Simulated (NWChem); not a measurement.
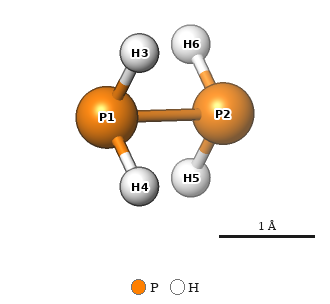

*The structure (ball-and-stick view, seen at an oblique angle; atoms are numbered from 1 in the order of the input).*

Bond lengths as drawn: H–P 0.98 Å and P–P 1.51 Å.

**P$_{2}$H$_{4}$: GW calculation**

P$_{2}$H$_{4}$, computed with G0W0 (PW6B95)/2ZaPa-NR, RKS (NWChem 7.3.0).

Some settings of this run were made unusual or wrong on purpose.

## Input
```
echo
START work
TITLE "H4P2 PW6B95"
memory total 2200 mb

GEOMETRY units angstrom noautosym nocenter noautoz
P     -0.198184    -0.122430    -0.717717
P      0.198499     0.121128     0.716044
H     -1.146628     0.044996    -0.550354
H     -0.309218    -1.084699    -0.592116
H      1.147475    -0.043505     0.552748
H      0.308056     1.084510     0.591395
END

BASIS spherical bse
P library 2ZaPa-NR
H library 2ZaPa-NR
END

BASIS "ri basis" spherical bse
P library def2-TZVP-RIFIT
H library def2-TZVP-RIFIT
END

DFT
xc pw6b95
grid medium
direct
iterations 60
print low
END

GW
method analytic
states alpha occ 3 vir 3
END

TASK dft gw
```

Hardware: 1 thread of AMD EPYC (Zen 3), 24 GiB of memory available, shared host.

Command:
```bash
nwchem work.nw > work.out
```

## Log
```
============================== echo of input deck ==============================
echo
START work
TITLE "H4P2 PW6B95"
memory total 2200 mb

GEOMETRY units angstrom noautosym nocenter noautoz
P     -0.198184    -0.122430    -0.717717
P      0.198499     0.121128     0.716044
H     -1.146628     0.044996    -0.550354
H     -0.309218    -1.084699    -0.592116
H      1.147475    -0.043505     0.552748
H      0.308056     1.084510     0.591395
END

BASIS spherical bse
P library 2ZaPa-NR
H library 2ZaPa-NR
END

BASIS "ri basis" spherical bse
P library def2-TZVP-RIFIT
H library def2-TZVP-RIFIT
END

DFT
xc pw6b95
grid medium
direct
iterations 60
print low
END

GW
method analytic
states alpha occ 3 vir 3
END

TASK dft gw
================================================================================

             Northwest Computational Chemistry Package (NWChem) 7.3.0
             --------------------------------------------------------

           Job information
           ---------------

    nwchem branch   = 7.3.0
    use scalapack   = T
    input           = work.nw
    prefix          = work.
    data base       = ./work.db
    status          = startup
    nproc           =        1

           Memory information
           ------------------

    heap     =     72089594 doubles =      550.0 Mbytes
    stack    =     72089599 doubles =      550.0 Mbytes
    global   =    144179200 doubles =     1100.0 Mbytes (distinct from heap & stack)
    total    =    288358393 doubles =     2200.0 Mbytes
    verify   = yes
    hardfail = no

           Directory information
           ---------------------

  0 permanent = .
  0 scratch   = .

                                NWChem Input Module
                                -------------------

                                    H4P2 PW6B95
                                    -----------

 Scaling coordinates for geometry "geometry" by  1.889725989
 (inverse scale =  0.529177249)

                             Geometry "geometry" -> ""
                             -------------------------

 Output coordinates in angstroms (scale by  1.889725989 to convert to a.u.)

  No.       Tag          Charge          X              Y              Z
 ---- ---------------- ---------- -------------- -------------- --------------
    1 P                   15.0000    -0.19818400    -0.12243000    -0.71771700
    2 P                   15.0000     0.19849900     0.12112800     0.71604400
    3 H                    1.0000    -1.14662800     0.04499600    -0.55035400
    4 H                    1.0000    -0.30921800    -1.08469900    -0.59211600
    5 H                    1.0000     1.14747500    -0.04350500     0.55274800
    6 H                    1.0000     0.30805600     1.08451000     0.59139500

      Atomic Mass
      -----------

      P                 30.973760
      H                  1.007825

 Effective nuclear repulsion energy (a.u.)     130.2996256498

            Nuclear Dipole moment (a.u.)
            ----------------------------
        X                 Y               Z
 ---------------- ---------------- ----------------
     0.0083336916    -0.0344459253    -0.0442611621

            XYZ format geometry
            -------------------
     6
 geometry
 P                    -0.19818400    -0.12243000    -0.71771700
 P                     0.19849900     0.12112800     0.71604400
 H                    -1.14662800     0.04499600    -0.55035400
 H                    -0.30921800    -1.08469900    -0.59211600
 H                     1.14747500    -0.04350500     0.55274800
 H                     0.30805600     1.08451000     0.59139500

 ==============================================================================
                                internuclear distances
 ------------------------------------------------------------------------------
       center one      |      center two      | atomic units |  angstroms
 ------------------------------------------------------------------------------
    2 P                |   1 P                |     2.84863  |     1.50743
    3 H                |   1 P                |     1.84729  |     0.97754
    4 H                |   1 P                |     1.84581  |     0.97676
    5 H                |   2 P                |     1.84607  |     0.97690
    6 H                |   2 P                |     1.84734  |     0.97757
 ------------------------------------------------------------------------------
                         number of included internuclear distances:          5
 ==============================================================================

 ==============================================================================
                                 internuclear angles
 ------------------------------------------------------------------------------
        center 1       |       center 2       |       center 3       |  degrees
 ------------------------------------------------------------------------------
    2 P                |   1 P                |   3 H                |    93.72
    2 P                |   1 P                |   4 H                |    93.83
    3 H                |   1 P                |   4 H                |    92.09
    1 P                |   2 P                |   5 H                |    93.98
    1 P                |   2 P                |   6 H                |    93.87
    5 H                |   2 P                |   6 H                |    92.06
 ------------------------------------------------------------------------------
                            number of included internuclear angles:          6
 ==============================================================================

                      Basis "ao basis" -> "" (spherical)
                      -----
  [basis functions not shown]

 Summary of "ao basis" -> "" (spherical)
 ------------------------------------------------------------------------------
       Tag                 Description            Shells   Functions and Types
 ---------------- ------------------------------  ------  ---------------------
 P                          2ZaPa-NR                11       27   5s4p2d
 H                          2ZaPa-NR                 4        6   3s1p

                      Basis "ri basis" -> "" (spherical)
                      -----
  [basis functions not shown]

 Summary of "ri basis" -> "" (spherical)
 ------------------------------------------------------------------------------
       Tag                 Description            Shells   Functions and Types
 ---------------- ------------------------------  ------  ---------------------
 P                      def2-TZVP-RIFIT             29      113   9s7p6d5f2g
 H                      def2-TZVP-RIFIT              7       15   4s2p1d

                                 NWChem GW Module
                                 ----------------

                                    H4P2 PW6B95

                                 NWChem DFT Module
                                 -----------------

                                    H4P2 PW6B95

  Caching 1-el integrals
   Time after variat. SCF:      0.8
   Time prior to 1st pass:      0.8

           Memory utilization after 1st SCF pass:
           Heap Space remaining (MW):       37.58            37584498
          Stack Space remaining (MW):       72.09            72089004

   convergence    iter        energy       DeltaE   RMS-Dens  Diis-err    time
 ---------------- ----- ----------------- --------- --------- ---------  ------
 d= 0,ls=0.0,diis     1   -684.5998180573 -8.15D+02  1.63D-02  1.85D-01     2.5
 d= 0,ls=0.0,diis     2   -684.6204016097 -2.06D-02  2.32D-03  2.74D-03     4.1
 d= 0,ls=0.0,diis     3   -684.6207272634 -3.26D-04  4.92D-04  1.89D-04     5.7
 d= 0,ls=0.0,diis     4   -684.6207527797 -2.55D-05  1.85D-04  5.49D-05     7.3
 d= 0,ls=0.0,diis     5   -684.6207591765 -6.40D-06  3.86D-05  1.31D-06     8.9
 d= 0,ls=0.0,diis     6   -684.6207593581 -1.82D-07  6.54D-06  2.39D-08    10.5

         Total DFT energy =     -684.620759358125
      One electron energy =    -1204.005142223162
           Coulomb energy =      438.697135577964
    Exchange-Corr. energy =      -49.612378362677
 Nuclear repulsion energy =      130.299625649750

 Numeric. integr. density =       34.000012596484

     Total iterative time =      9.7s

                             ***********************
                             ***        GW       ***
                             ***********************

                 Memory Information
                 ------------------
          Available GA per process is          1100.0 MBs
          Available stack per process is        550.0 MBs
          Available heap per process is         293.9 MBs

          Peak memory in Initialization
              Peak GA per process is                  4.0 MBs
              Peak stack per process is               0.1 MBs
              Peak heap per process is                4.2 MBs
              Memory not in MA per process            0.0 MBs

          Peak memory in AFF Calculation
              Peak GA per process is                 13.8 MBs
              Peak stack per process is               8.2 MBs
              Peak heap per process is                0.0 MBs
              Memory not in MA per process            8.2 MBs

          Computing 2-center integrals
          Computing Inverse Cholesky factor
          Computing 3-center integrals
          Computing V_xc ...

 Grid_pts file          = ./work.gridpts.0
 Record size in doubles =  12289        No. of grid_pts per rec  =   3070
 Max. records in memory =     77        Max. recs in file   = *********

          Computing Sigma_x
          Computing RPA polarizability
          Solving quasiparticle equations

                  Alpha Orbitals
          State     Energy (eV)     Error (eV)
          -----------------------------------
@GW        15        -12.450           0.004
@GW        16        -12.500           0.004
@GW        17         -7.584           0.004
@GW        18          1.159           0.002
@GW        19          1.420           0.002
@GW        20          1.574           0.002

   Applying  -1.8143 eV scissor-shift to rest of particle states

   Applying   1.1654 eV scissor-shift to rest of hole states

     GW Timing Statistics
   ------------------------
   Init.   :          0.0s
     ERIs  :          0.4s
     Distr.:          0.0s
     Vxc   :          1.7s
   Sigma_x :          0.0s
   RPA     :          0.3s
   Wmn     :          0.0s
   Sigma_c :          0.0s
   GW total:          2.5s

 Task  times  cpu:       13.0s     wall:       13.0s
 Total times  cpu:       13.1s     wall:       13.1s
```

## What the run reported

- outcome: converged
- total energy: −684.620759 hartree
- wall time: 14 s
- peak memory: 0.15 GiB

## What went wrong

Some settings of this run were drawn to be unusual or wrong (geometry set to all distances times 0.7 (from GFN2-xTB)). It converged; results that depend on the unusual settings are not reference values.
